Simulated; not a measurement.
A series of calculations on C2H6BFN2

## 1. Relaxation

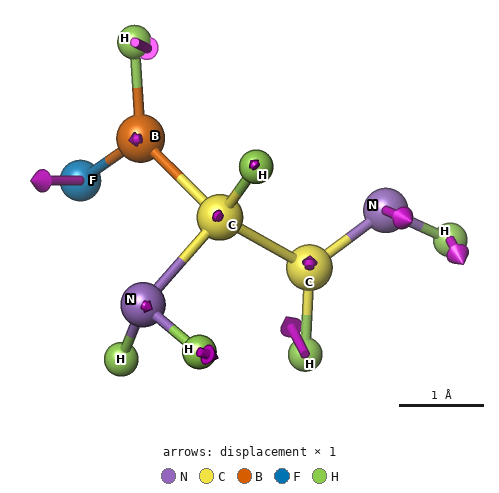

A relaxation of C2H6BFN2. The starting structure is drawn; purple arrows show the displacements, at their true length. The two geometries are superimposed by the best rigid fit.

Style: ball-and-stick. Shown at a tilt.

The run was meant to prepare an end point of a later path (torsion) calculation, from a guessed geometry; whether the relaxed structure still is that end point isn't judged here.

These are results of RKS r2SCAN-D4/STO-3G, not measurements. (no spin polarisation; force threshold 0.015 eV/Å; at most 40 steps)

> What did the optimiser do to the structure, and how much energy did it gain?

The F atom moves most after the best rigid fit: 0.99 Å. By element the largest moves are F 0.99 Å, H 0.82 Å, N 0.68 Å, C 0.18 Å, B 0.17 Å. Near-neighbour distances that change, for instance: B–F 1.451 → 1.311 Å, C–N 1.228 → 1.317 Å, H–N 1.022 → 1.079 Å, C–H 1.056 → 1.107 Å. Bond angles that change, for instance: C–N–H 124.8° → 105.5°, N–C–B 104.7° → 111.0°, C–N–H 109.3° → 103.5°. Among other motions, groups turn about B–C by about 45°, C–C by about 45°. The energy falls by 139.7 kJ/mol in 26 accepted moves (28 points after the start). Largest force component: 6.3 eV/Å at the start, 0.014 eV/Å at the end. The line search rejected the trial steps at points 19, 23 of the run, counted from 0.

Limits of the set-up: STO-3G is a minimal basis, so the numbers are rough.

## 2. Relaxation

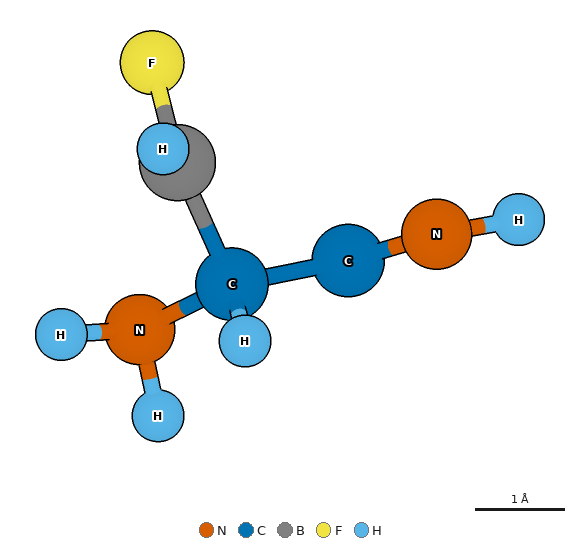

C2H6BFN2, before the relaxation. Style: ball-and-stick. Shown at a tilt.

The run was meant to prepare an end point of a later path (torsion) calculation, from a guessed geometry; whether the relaxed structure still is that end point isn't judged here.

Level of theory: RKS r2SCAN-D4/STO-3G.

Input file:
```yaml
crystal:
  periodic: [false, false, false]
  atoms:
    - { symbol: "N", position_ang: [-1.6338, 0.3668, 1.195] }
    - { symbol: C, position_ang: [-0.7925, -0.351, 0.6602] }
    - { symbol: C, position_ang: [-0.057, 0.1031, -0.5713] }
    - { symbol: "N", position_ang: [0.7964, -0.9972, -1.156] }
    - { symbol: B, position_ang: [0.9844, 1.2747, -0.197] }
    - { symbol: F, position_ang: [2.0398, 1.0747, 0.7789] }
    - { symbol: H, position_ang: [-2.1862, 0.1066, 2.0148] }
    - { symbol: H, position_ang: [-0.5614, -1.3107, 1.0864] }
    - { symbol: H, position_ang: [-0.7401, 0.5066, -1.2688] }
    - { symbol: H, position_ang: [1.30559, -0.47524, -1.97026] }
    - { symbol: H, position_ang: [0.1949, -1.67977, -1.62538] }
    - { symbol: H, position_ang: [0.8684, 2.3584, -0.6485] }
basis:
  gaussian: { orbitals: STO-3G }
hamiltonian:
  xc: r2scan
  dispersion: d4
relax:
  f_tol: 0.015
  max_steps: 40
output:
  orbitals: {}
```

Command:
```bash
dft run input.yaml --threads 1 --pin off --max-ram 2048MiB --backend cpu --events-out ev --progress --plain --runs-dir out
```

Predict the outcome.

Answer. After 23 accepted moves (24 points after the start) the energy has fallen by 33.4 kcal/mol. The largest force component goes from 6.4 to 0.01 eV/Å. The line search rejected the trial step at point 10 of the run, counted from 0. F6 moves most after the best rigid fit: 0.92 Å. By element the largest moves are F 0.92 Å, H 0.86 Å, N 0.49 Å, B 0.13 Å, C 0.13 Å. Among the contacts that change: B5–F6 1.451 → 1.310 Å, N1–C2 1.228 → 1.315 Å, C3–H9 1.056 → 1.114 Å, N1–H7 1.022 → 1.078 Å. Bond angles that change, for instance: C2–N1–H7 124.8° → 105.3°, N1–C2–H8 119.7° → 126.1°, N4–C3–B5 104.7° → 111.0°. Among other motions, groups turn about C3–B5 by about 50°, C2–C3 by about 30°.

Final geometry:

```xyz
12

N    -1.9820    0.2875    0.8611
C    -0.7860   -0.2261    0.6709
C     0.0425    0.1693   -0.5685
N     0.7787   -1.0831   -1.0529
B     1.0792    1.3088   -0.1187
F     2.3633    1.0527   -0.0826
H    -2.3310   -0.1399    1.7868
H    -0.2725   -0.9541    1.3361
H    -0.6699    0.6018   -1.3071
H     1.2989   -0.7477   -1.9170
H     0.0136   -1.6725   -1.4977
H     0.6837    2.3803    0.1875
```

The end point in the same view:

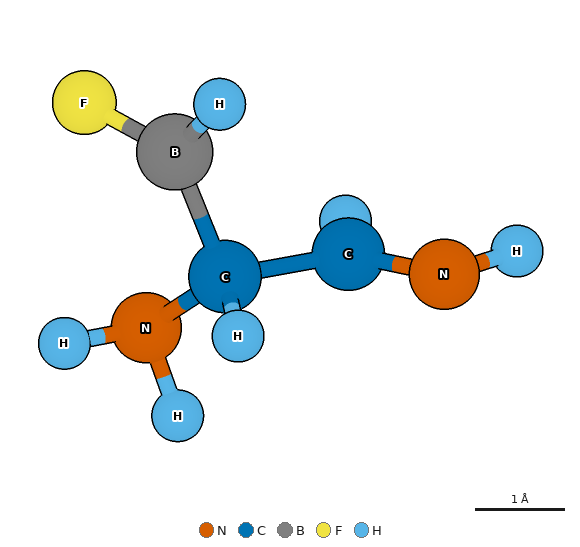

Limits of the set-up: STO-3G is a minimal basis, so the numbers are rough.

## 3. Path

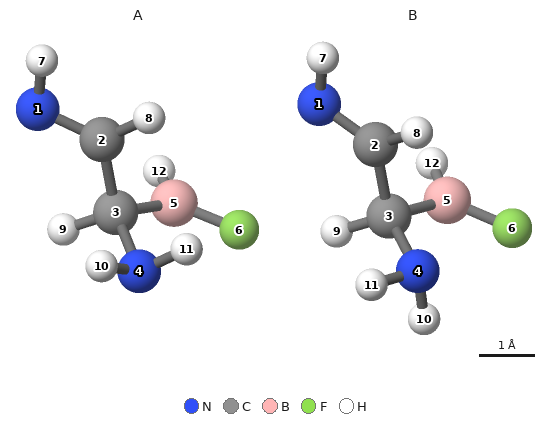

The two relaxed end points of a path for C₂H₆BFN₂. The picture is a ball-and-stick view, seen from a free direction.

Level of theory: RKS r2SCAN-D4/STO-3G.

Input file:
```yaml
crystal:
  periodic: [false, false, false]
  atoms:
    - { symbol: "N", position_ang: [-2.075791, 0.100022, 0.776699] }
    - { symbol: C, position_ang: [-0.788283, -0.173667, 0.733435] }
    - { symbol: C, position_ang: [0.037114, 0.170853, -0.525321] }
    - { symbol: "N", position_ang: [0.666021, -1.08219, -1.151721] }
    - { symbol: B, position_ang: [1.156355, 1.265349, -0.182607] }
    - { symbol: F, position_ang: [2.419566, 0.917525, -0.14001] }
    - { symbol: H, position_ang: [-2.415758, -0.26662, 1.732727] }
    - { symbol: H, position_ang: [-0.218005, -0.694681, 1.535373] }
    - { symbol: H, position_ang: [-0.671738, 0.593745, -1.263532] }
    - { symbol: H, position_ang: [-0.136599, -1.781659, -1.175762] }
    - { symbol: H, position_ang: [1.255759, -1.486024, -0.3621] }
    - { symbol: H, position_ang: [0.848459, 2.382148, 0.05692] }
basis:
  gaussian: { orbitals: STO-3G }
hamiltonian:
  xc: r2scan
  dispersion: d4
neb:
  order_check: false
  images: 7
  f_tol: 0.05
  max_iterations: 60
  initial_path: idpp
  final_atoms:
    - { symbol: "N", position_ang: [-2.01054203, 0.32992312, 0.93522242] }
    - { symbol: C, position_ang: [-0.8006227, -0.17945806, 0.85137493] }
    - { symbol: C, position_ang: [0.0340615, 0.00485398, -0.43245068] }
    - { symbol: "N", position_ang: [0.80516375, -1.29571862, -0.67493757] }
    - { symbol: B, position_ang: [1.03823385, 1.23284844, -0.18903581] }
    - { symbol: F, position_ang: [2.32737526, 1.01994349, -0.09650724] }
    - { symbol: H, position_ang: [-2.36111318, 0.06909345, 1.92036366] }
    - { symbol: H, position_ang: [-0.27868505, -0.76139315, 1.6420539] }
    - { symbol: H, position_ang: [-0.67883238, 0.27795749, -1.24319352] }
    - { symbol: H, position_ang: [1.32829969, -1.10994987, -1.58135275] }
    - { symbol: H, position_ang: [0.05963187, -1.97514392, -1.01136124] }
    - { symbol: H, position_ang: [0.61412943, 2.33184463, -0.08607511] }
```

Command:
```bash
dft run input.yaml --threads 1 --pin off --max-ram 2048MiB --backend cpu --events-out ev --progress --plain --runs-dir out
```

Predict the minimum-energy path and its barrier.

Answer. The highest point, image 4, lies 17.3 kJ/mol above the start and 13.6 kJ/mol above the end; the end is at +3.7 kJ/mol relative to the start. The motion is a rotation about the C3–N4 bond by about 130°. No bond forms or breaks between the ends. Among the angles between lasting bonds that change up to the highest image: N4–C3–H9 107.6° → 111.4°. The band converged in 6 iterations. The largest component of the band force went from 1.2 to 0.037 eV/Å. The climbing image converged on the top of the path. Its vibrational analysis gives one imaginary mode (307i cm⁻¹), as a transition state must have.

Energies of the converged images:

```tsv
image	path (Å)	E (kJ/mol)
0	0.00	0.0
1	0.38	2.0
2	0.75	7.8
3	1.13	14.3
4	1.50	17.3
5	1.86	15.0
6	2.21	9.7
7	2.57	5.1
8	2.93	3.7
```

The geometry at the top of the path:

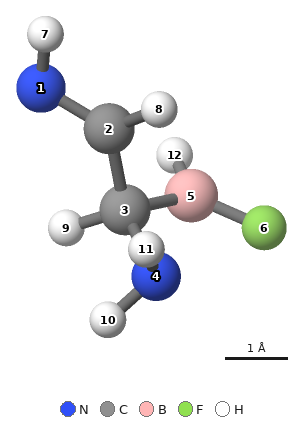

Limits of the set-up: STO-3G is a minimal basis, so the numbers are rough.

The run took 3.4 min on 1 thread of Arm Neoverse V1, with other jobs on the host, peak memory 0.12 GiB.
